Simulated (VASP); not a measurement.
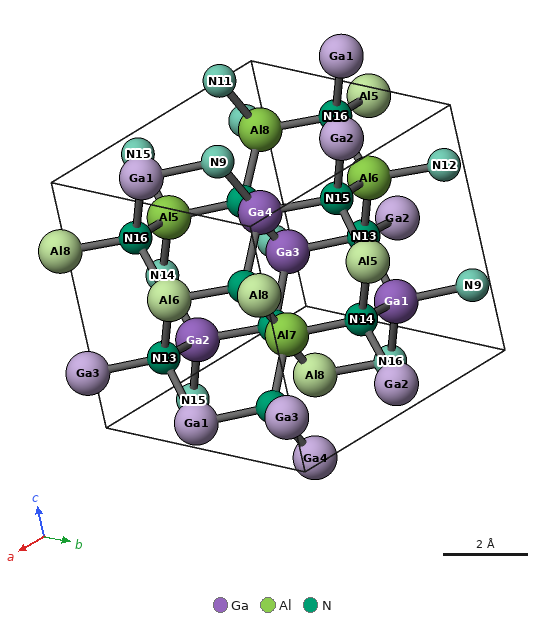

The structure (ball-and-stick view of the cell of the calculation, set on other vectors, seen at an oblique angle; neighbours outside the cell are drawn fainter; atoms are numbered from 1 in the order of the input). Near neighbours in the crystal (not all of them lie inside the picture): Ga has 4 N at 1.88 to 1.90 Å; Al has 4 N at 1.83 to 1.86 Å; N has 1 Al at 1.83 Å and 3 Ga at 1.88 to 1.89 Å; N has 2 Al at 1.84 to 1.85 Å and 2 Ga at 1.89 to 1.90 Å; N has 3 Al at 1.84 to 1.86 Å and 1 Ga at 1.89 to 1.90 Å.

## AlGaN$_{2}$: band-structure run (part 1 of 2)

- system: AlGaN$_{2}$ (P1, 16 atoms in the cell)
- method: Kohn-Sham DFT of a periodic cell, LDA, VASP PAW LDA potentials, recommended, no spin polarisation (VASP 6.6.1)

**OSZICAR**
```
N       E                     dE             d eps       ncg     rms          rms(c)
DAV:   1     0.101615428881E+04    0.10162E+04   -0.32367E+04  1942   0.186E+03
DAV:   2     0.760568188385E+02   -0.94010E+03   -0.89887E+03  1960   0.564E+02
DAV:   3    -0.122966513269E+03   -0.19902E+03   -0.19404E+03  2006   0.191E+02
DAV:   4    -0.138632689777E+03   -0.15666E+02   -0.15577E+02  2400   0.600E+01
DAV:   5    -0.138976487698E+03   -0.34380E+00   -0.34266E+00  2144   0.914E+00    0.233E+01
RMM:   6    -0.120875249217E+03    0.18101E+02   -0.59338E+01  2491   0.249E+01    0.928E+00
RMM:   7    -0.120989558870E+03   -0.11431E+00   -0.14084E+01  2713   0.122E+01    0.609E+00
RMM:   8    -0.120762279564E+03    0.22728E+00   -0.16162E+00  2724   0.587E+00    0.980E-01
RMM:   9    -0.120751337424E+03    0.10942E-01   -0.29340E-01  2754   0.230E+00    0.741E-01
RMM:  10    -0.120755417357E+03   -0.40799E-02   -0.26410E-01  2578   0.156E+00    0.497E-01
[... 156 further cycles ...]
DAV:   1     0.133034307467E+05    0.59043E+04     1356
DAV:   2     0.417407914361E+04   -0.91294E+04     1352
DAV:   3     0.223187960460E+04   -0.19422E+04     1536
DAV:   4     0.208259941328E+04   -0.14928E+03     1586
DAV:   5     0.207806000058E+04   -0.45394E+01     1544
DAV:   6     0.207788510604E+04   -0.17489E+00     1800
DAV:   7     0.207788099983E+04   -0.41062E-02     1592
DAV:   8     0.207788091904E+04   -0.80783E-04     1760
DAV:   9     0.207788091681E+04   -0.22308E-05     1216
DAV:  10     0.207788091675E+04   -0.60093E-07      832
```

**Parts of OUTCAR**
```
EDIFF = 1E-6
   ENCUT = 300
   ISIF = 2
   ISMEAR = 0
   LASPH = True
   LREAL = False
   NELM = 100
   PREC = Accurate

 ion  position               nearest neighbor table
   1  0.081  0.582  0.166-  13 1.88  14 1.89   9 1.89  16 1.90   7 3.03   8 3.03   6 3.04   7 3.04
                             5 3.05   5 3.06   6 3.07
   2  0.586  0.082  0.166-  13 1.88  14 1.89  15 1.89  11 1.90   8 3.02   7 3.02   6 3.05   7 3.05
                             5 3.05   5 3.06   6 3.06
   3  0.168  0.167  0.335-   9 1.88  10 1.89  13 1.89  11 1.89   8 3.04   6 3.04   5 3.04   7 3.06
                             7 3.06   8 3.07
   4  0.167  0.165  0.831-   9 1.88  10 1.89  15 1.89  12 1.89   5 3.02   6 3.03   6 3.03   7 3.04
                             5 3.04   8 3.05   8 3.06   7 3.07
   5  0.082  0.584  0.667-  14 1.84  15 1.84  10 1.84  16 1.84   4 3.02   8 3.02   7 3.02   8 3.04
                             3 3.04   4 3.04   6 3.05   1 3.05   2 3.05   2 3.06   1 3.06   6 3.06
   6  0.586  0.084  0.668-  13 1.83  15 1.84  16 1.84  12 1.85   7 3.02   8 3.02   4 3.03   4 3.03
                             8 3.04   3 3.04   1 3.04   5 3.05   2 3.05   2 3.06   5 3.06   1 3.07
   7  0.667  0.668  0.335-   9 1.83  11 1.84  12 1.84  14 1.85   6 3.02   5 3.02   2 3.02   1 3.03
                             4 3.04   8 3.04   1 3.04   2 3.05   3 3.06   3 3.06   4 3.07   8 3.07
   8  0.666  0.666  0.831-  10 1.84  11 1.84  12 1.85  16 1.86   5 3.02   6 3.02   2 3.02   1 3.03
                             6 3.04   3 3.04   7 3.04   5 3.04   4 3.05   4 3.06   3 3.07   7 3.07
   9  0.280  0.397  0.169-   7 1.83   4 1.88   3 1.88   1 1.89
  10  0.275  0.404  0.670-   8 1.84   5 1.84   4 1.89   3 1.89
  11  0.771  0.883  0.163-   7 1.84   8 1.84   3 1.89   2 1.90
  12  0.766  0.889  0.664-   7 1.84   8 1.85   6 1.85   4 1.89
  13  0.362  0.979  0.340-   6 1.83   2 1.88   1 1.88   3 1.89
  14  0.856  0.483  0.340-   5 1.84   7 1.85   1 1.89   2 1.89
  15  0.357  0.971  0.827-   6 1.84   5 1.84   2 1.89   4 1.89
  16  0.850  0.475  0.826-   6 1.84   5 1.84   8 1.86   1 1.90

  LATTYP: Found a triclinic cell.
 ALAT       =     9.4704354530
 B/A-ratio  =     0.6130745357
 C/A-ratio  =     1.1170742418
 COS(alpha) =     0.0001788034
 COS(beta)  =     0.5584311258
 COS(gamma) =     0.7829773861

  Lattice vectors:

 A1 = (  -6.1093030051,  -5.2890842954,  -4.9387398978)
 A2 = (  -3.0556184308,  -0.0005158598,  -4.9369822191)
 A3 = (   0.0035359255, -10.5791783956,  -0.0033076510)

Analysis of symmetry for initial positions (statically):
=====================================================================
 Subroutine PRICEL returns:
 Original cell was already a primitive cell.

 Routine SETGRP: Setting up the symmetry group for a
 triclinic supercell.

 Subroutine GETGRP returns: Found  1 space group operations
 (whereof  1 operations were pure point group operations)
 out of a pool of  2 trial point group operations.

The static configuration has the point symmetry C_1 .

Analysis of symmetry for dynamics (positions and initial velocities):
=====================================================================
 Subroutine PRICEL returns:
 Original cell was already a primitive cell.

 Routine SETGRP: Setting up the symmetry group for a
 triclinic supercell.

 Subroutine GETGRP returns: Found  1 space group operations
 (whereof  1 operations were pure point group operations)
 out of a pool of  2 trial point group operations.

The dynamic configuration has the point symmetry C_1 .

 Subroutine INISYM returns: Found  1 space group operations
 (whereof  1 operations are pure point group operations),
 and found     1 'primitive' translations

----------------------------------------------------------------------------------------

                                     Primitive cell

  volume of cell :     159.5805

  direct lattice vectors                    reciprocal lattice vectors
     3.055618431  0.000515860  4.936982219     0.163670026  0.094548349  0.101243645
     3.055286643 -0.002557384 -4.936774513     0.163676932  0.094611682 -0.101313522
    -3.057220500  5.290609960  0.001549972     0.000063160  0.189050637 -0.000058845

  length of vectors
     5.806082818  5.805732133  6.110413516     0.214423747  0.214489949  0.189050657

  position of ions in fractional coordinates (direct lattice)
     0.081481991  0.582307831  0.165508338
     0.585600187  0.082233781  0.166494318
     0.168388927  0.167145942  0.335182609
     0.166784929  0.165023858  0.831385059
     0.081602722  0.583854507  0.667034449
     0.585706922  0.083666271  0.668064634
     0.667402659  0.667829422  0.335012884
     0.665581642  0.665889529  0.831442983
     0.279813829  0.397475221  0.168779658
     0.274991102  0.403976049  0.670364479
     0.771200553  0.883420987  0.163280403
     0.765970879  0.889462708  0.664307498
     0.362179565  0.978917022  0.340279263
     0.856319198  0.482548591  0.339684691
     0.356503899  0.971352671  0.826901751
     0.850471016  0.474895587  0.826276982

  ion indices of the primitive-cell ions
   primitive index   ion index
                 1           1
                 2           2
                 3           3
                 4           4
                 5           5
                 6           6
                 7           7
                 8           8
                 9           9
                10          10
                11          11
                12          12
                13          13
                14          14
                15          15
                16          16

----------------------------------------------------------------------------------------

 KPOINTS: k-points

Automatic generation of k-mesh.
 Grid dimensions read from file:
 generate k-points for:    3    3    3

 Generating k-lattice:

  Cartesian coordinates                     Fractional coordinates (reciprocal lattice)
     0.054556675  0.031516116  0.033747882     0.333333333  0.000000000  0.000000000
     0.054558977  0.031537227 -0.033771174     0.000000000  0.333333333 -0.000000000
     0.000021053  0.063016879 -0.000019615     0.000000000  0.000000000  0.333333333

  Length of vectors
     0.071474582  0.071496650  0.063016886

  Shift w.r.t. Gamma in fractional coordinates (k-lattice)
     0.000000000  0.000000000  0.000000000

 Subroutine IBZKPT returns following result:
 ===========================================

 Found     14 irreducible k-points:

 Following reciprocal coordinates:
            Coordinates               Weight
  0.000000  0.000000  0.000000      1.000000
  0.333333  0.000000 -0.000000      2.000000
  0.000000  0.333333  0.000000      2.000000
  0.333333  0.333333 -0.000000      2.000000
 -0.333333  0.333333  0.000000      2.000000
  0.000000 -0.000000  0.333333      2.000000
  0.333333  0.000000  0.333333      2.000000
 -0.333333  0.000000  0.333333      2.000000
 -0.000000  0.333333  0.333333      2.000000
  0.333333  0.333333  0.333333      2.000000
 -0.333333  0.333333  0.333333      2.000000
 -0.000000 -0.333333  0.333333      2.000000
  0.333333 -0.333333  0.333333      2.000000
 -0.333333 -0.333333  0.333333      2.000000
   k-points           NKPTS =     14   k-points in BZ     NKDIM =     14   number of bands    NBANDS=     62
   number of dos      NEDOS =    301   number of ions     NIONS =     16
   total plane-waves  NPLWV =  46656
   dimension x,y,z NGX =    36 NGY =   36 NGZ =   36
   dimension x,y,z NGXF=    72 NGYF=   72 NGZF=   72
   ions per type =               4   4   8
   NGX,Y,Z   is equivalent  to a cutoff of  10.31, 10.31,  9.79 a.u.
   NGXF,Y,Z  is equivalent  to a cutoff of  20.62, 20.62, 19.59 a.u.
 SYSTEM =  unknown system
   PREC   = accura    normal or accurate (medium, high low for compatibility)
   ISTART =      0    job   : 0-new  1-cont  2-samecut
   ICHARG =      2    charge: 1-file 2-atom 10-const
   ISPIN  =      1    spin polarized calculation?
   LNONCOLLINEAR =      F non collinear calculations
   LSORBIT =      F    spin-orbit coupling
   LASPH  =      T    aspherical Exc in radial PAW
   ENCUT  =  300.0 eV  22.05 Ry    4.70 a.u.   8.20  8.20  8.63*2*pi/ulx,y,z
   NELM   =    100;   NELMIN=  2; NELMDL= -5     # of ELM steps
   EDIFF  = 0.1E-05   stopping-criterion for ELM
   LREAL  =      F    real-space projection
   EDIFFG = 0.1E-04   stopping-criterion for IOM
   NSW    =      0    number of steps for IOM
   IBRION =     -1    ionic relax: 0-MD 1-quasi-New 2-CG
   NFREE  =      0    steps in history (QN), initial steepest desc. (CG)
   ISIF   =      2    stress and relaxation
   ISYM   =      2    0-nonsym 1-usesym 2-fastsym
   POTIM  = 0.5000    time-step for ionic-motion
   TEBEG  =    0.0;   TEEND  =   0.0 temperature during run
   PSTRESS=    0.0 pullay stress
   NELECT =     104.0000    total number of electrons
   NUPDOWN=      -1.0000    fix difference up-down
   EMIN   =  10.00;   EMAX   =-10.00  energy-range for DOS
   EFERMI =   0.00;   METHOD = LEGACY
   ISMEAR =     0;   SIGMA  =   0.02  broadening in eV -4-tet -1-fermi 0-gaus
   EFERMI_NEDOS =   21; number of points for ismear=-14 and -15
   IALGO  =     68    algorithm
   IMIX   =      4    mixing-type and parameters
     AMIX     =   0.40;   BMIX     =  1.00
     AMIX_MAG =   1.60;   BMIX_MAG =  1.00
  volume/ion in A,a.u.               =       9.97        67.31
  Fermi-wavevector in a.u.,A,eV,Ry     =   1.419360  2.682202 27.410077  2.014584
  Thomas-Fermi vector in A             =   2.540389
   LORBIT       =      0    0 simple, 1 ext, 2 COOP (PROOUT), +10 PAW based schemes
   GGA     = CA    functional components
   LHFCALC =     F    Hartree Fock is set to
   AEXX    =    0.0000 exact exchange contribution
   IVDW    =     0    specifies the selected vdW correction
   LEPSILON=     F    determine dielectric tensor
   LRPA    =     F    only Hartree local field effects (RPA)
 non-spin polarized calculation
 RMM-DIIS sequential band-by-band and
 Gauss-broadening in eV      SIGMA  =   0.02
  energy-cutoff  :      300.00
  volume of cell :      159.58
 maximum number of plane-waves:      1888
 NGX is ok and might be reduce to    36
   NGX = 17   NGY = 17   NGZ = 17

 number of electron     103.9999968 magnetization

 Free energy of the ion-electron system (eV)
  ---------------------------------------------------
  ext. energy  EPLUGINS =         0.00000000
  ---------------------------------------------------
  free energy    TOTEN  =      -120.75044236 eV

  energy without entropy =     -120.75044236  energy(sigma->0) =     -120.75044236

 E-fermi :   6.6446     XC(G=0): -12.1606     alpha+bet :-15.9392

 val. band max:        6.4906417959   @ k =   0.0000   0.0000   0.0000
 cond. band min:      10.0465688663   @ k =   0.0000   0.0000   0.0000
 fundamental gap:      3.5559270704
 Fermi energy:         6.6445654355

 k-point     1 :       0.0000    0.0000    0.0000
  band No.  band energies     occupation
      1      -9.7934      2.00000
      2      -8.4781      2.00000
      3      -8.3998      2.00000
      4      -8.1482      2.00000
      5      -8.1215      2.00000
      6      -8.0309      2.00000
      7      -7.7834      2.00000
      8      -7.5743      2.00000
      9      -6.7435      2.00000
     10      -6.7016      2.00000
     11      -6.6946      2.00000
     12      -6.6684      2.00000
     13      -6.6232      2.00000
     14      -6.6038      2.00000
     15      -6.5862      2.00000
     16      -6.5311      2.00000
     17      -6.5106      2.00000
     18      -6.4990      2.00000
     19      -6.4600      2.00000
     20      -6.4287      2.00000
     21      -6.3893      2.00000
     22      -5.9810      2.00000
     23      -5.8507      2.00000
     24      -5.5668      2.00000
     25      -5.4473      2.00000
     26      -5.3967      2.00000
     27      -5.1665      2.00000
     28      -4.9488      2.00000
     29      -0.7939      2.00000
     30      -0.5560      2.00000
     31      -0.3765      2.00000
     32      -0.0291      2.00000
     33       0.2365      2.00000
     34       0.3043      2.00000
     35       1.5166      2.00000
     36       2.3570      2.00000
     37       3.7940      2.00000
     38       4.1350      2.00000
     39       4.4936      2.00000
     40       4.5446      2.00000
     41       4.5785      2.00000
     42       4.6145      2.00000
     43       4.6598      2.00000
     44       4.7087      2.00000
     45       4.7372      2.00000
     46       4.8539      2.00000
     47       5.3877      2.00000
     48       5.5040      2.00000
     49       5.6227      2.00000
     50       6.3480      2.00000
     51       6.4024      2.00000
     52       6.4906      2.00000
     53      10.0466      0.00000
     54      11.3012      0.00000
     55      11.4212      0.00000
     56      11.4626      0.00000
     57      11.7007      0.00000
     58      11.9672      0.00000
     59      12.3052      0.00000
     60      12.4856      0.00000
     61      13.8706      0.00000
     62      14.5760      0.00000

 k-point     2 :       0.3333    0.0000   -0.0000
  band No.  band energies     occupation
      1      -9.3594      2.00000
      2      -8.4962      2.00000
      3      -8.4682      2.00000
      4      -8.3427      2.00000
      5      -8.1078      2.00000
      6      -8.0367      2.00000
      7      -7.8836      2.00000
      8      -7.6252      2.00000
      9      -6.7253      2.00000
     10      -6.7019      2.00000
     11      -6.6716      2.00000
     12      -6.6619      2.00000
     13      -6.6205      2.00000
     14      -6.6054      2.00000
     15      -6.5841      2.00000
     16      -6.5603      2.00000
     17      -6.5289      2.00000
     18      -6.5009      2.00000
     19      -6.4715      2.00000
     20      -6.4428      2.00000
     21      -6.4088      2.00000
     22      -6.2011      2.00000
     23      -5.9951      2.00000
     24      -5.8869      2.00000
     25      -5.5360      2.00000
     26      -5.4069      2.00000
     27      -5.2538      2.00000
     28      -4.9251      2.00000
     29       0.0051      2.00000
     30       0.1011      2.00000
     31       0.3753      2.00000
     32       0.6775      2.00000
     33       0.9737      2.00000
     34       1.4553      2.00000
     35       1.6435      2.00000
     36       2.5768      2.00000
     37       2.8083      2.00000
     38       3.1834      2.00000
     39       3.3448      2.00000
     40       3.8648      2.00000
     41       3.9214      2.00000
     42       4.1773      2.00000
     43       4.3926      2.00000
     44       4.4682      2.00000
     45       4.6597      2.00000
     46       4.8432      2.00000
     47       5.0576      2.00000
     48       5.1610      2.00000
     49       5.3306      2.00000
     50       5.3540      2.00000
     51       6.0637      2.00000
     52       6.1257      2.00000
     53      11.4890      0.00000
     54      11.7476      0.00000
     55      12.1460      0.00000
     56      12.2656      0.00000
     57      12.7738      0.00000
     58      13.2320      0.00000
     59      13.5291      0.00000
     60      13.6346      0.00000
     61      14.6319      0.00000
     62      14.8574      0.00000
```

Cost: the LDA band structure behind this (16 atoms in its input) needed 1.8 min on 8 MPI ranks of Intel Xeon Platinum 8488C (Sapphire Rapids). Launch command: `mpirun -np 8 vasp_std > vasp.out`. The host was shared with other jobs.
